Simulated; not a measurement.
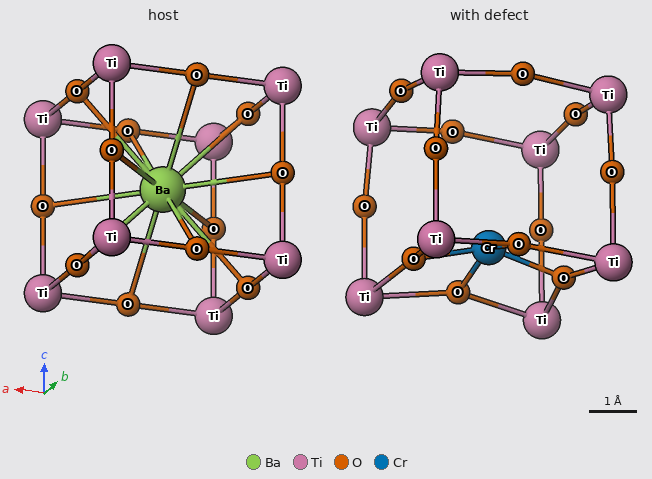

Left: perfect BaTiO₃. Right: the same region with one point defect, after relaxing the atoms in a supercell of 40 sites. A ball-and-stick model of the atoms within 3.8 Å of one point, seen from a free direction.

The calculation used DFT, PBEsol, PAW, plane waves. (plane-wave cutoff 420 eV; k-point mesh 1 × 1 × 1; mesh shifted by (0.25, 0.25, 0.25); no spin polarisation) Fermi-Dirac smearing of 0.01 eV. A uniform background neutralises the charged cell. The axes drawn are those of the host's conventional cell.

> What kind of defect was made?

A barium atom is replaced by chromium.

The charge state of the cell is +2.

> How does the lattice respond?

In the host the Ba atom has 12 O at 2.81 Å; the Cr atom ends with 4 O at 1.80 to 1.82 Å. Of the host's atoms, an oxygen atom moves furthest from its site, by 0.32 Å. The Cr atom itself moves 1.32 Å from where it was put.

Limits of the set-up: the periodic images lie only 7.9 Å apart, so the values are limited by the cell's size; an element that often carries a moment was run without spin polarisation; the cell is charged, on a uniform background, and energies carry no finite-size correction.

The PBEsol relaxation behind this (40 atoms in its input) took 79 s of wall time on 7 threads of Arm Neoverse V2. Launch command: `dft run in.yaml --threads 7 --pin off --max-ram 13300MiB --runs-dir r --events-out ev --progress --plain`. The machine was shared with other jobs. The program was a development build.
